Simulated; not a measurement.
# N on Hf(0001): the work function

The potential energy of an electron, averaged over planes parallel to the surface, for a clean slab of Hf(0001) and one with N on its upper face (PBE). Zero is each slab's Fermi level.

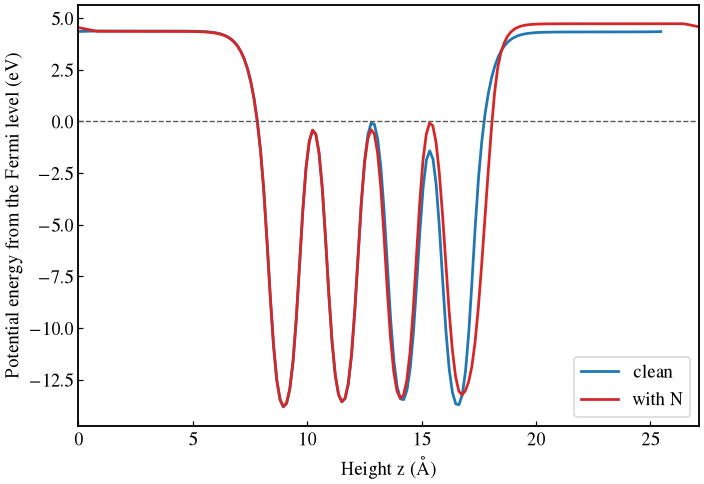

There is one N atom to 17.7 Å² of surface. N raises the work function of the covered face from 4.33 to 4.73 eV; the bare lower face of the same slab stays at 4.36 eV. A rise means that the layer carries a dipole with its negative end outwards, of 0.04 e Å for each adsorbate. The slopes at the cell's edges are the counter-step of the dipole correction.

Values given without a source come from calculations.

Wall times of the underlying runs (PBE, cutoff 420 eV), all on 4 threads of Arm Neoverse V1, shared host:

| run | formula | atoms | k-mesh | wall time |
| --- | --- | --- | --- | --- |
| relaxation of atoms | Hf | 4 | 12×12×1 | 35 s |
| relaxation of atoms and DOS | Hf8N | 18 | 6×6×1 | 20 min |
